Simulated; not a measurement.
# Transmission: CN in line between two Rh chains

The transmission of CN in line between two Rh chains, at zero bias (PBE). The grey steps count the channels that the perfect lead has open at each energy, the most that could pass. Both spins are treated alike.

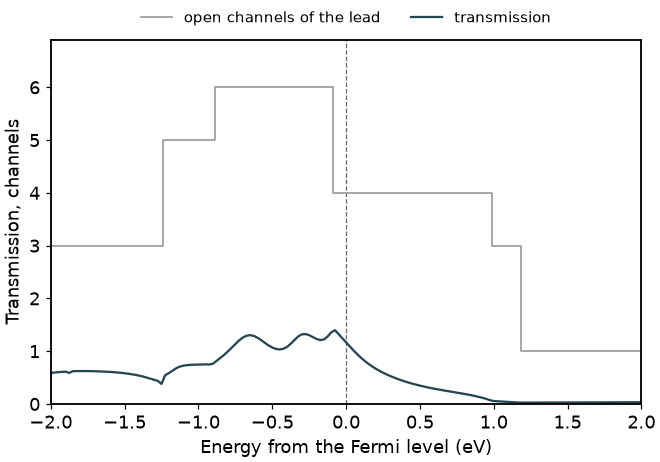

At the Fermi level the lead offers four channels for each spin, of which 1.17 get through. That makes a conductance of 1.17 G₀ (G₀ = 2e²/h). The leads are straight, evenly spaced chains, which a free chain of such atoms needn't be. Between the leads the chain isn't straight: an atom stands 0.7 Å off the axis.

Unless a measurement is named, the values are calculated.

The run (SCF and transmission, PBE, Rh16CN, 18 atoms, k-mesh 1×1×2, cutoff 420 eV) took 2.1 min on 4 threads of Arm Neoverse V1, shared host.
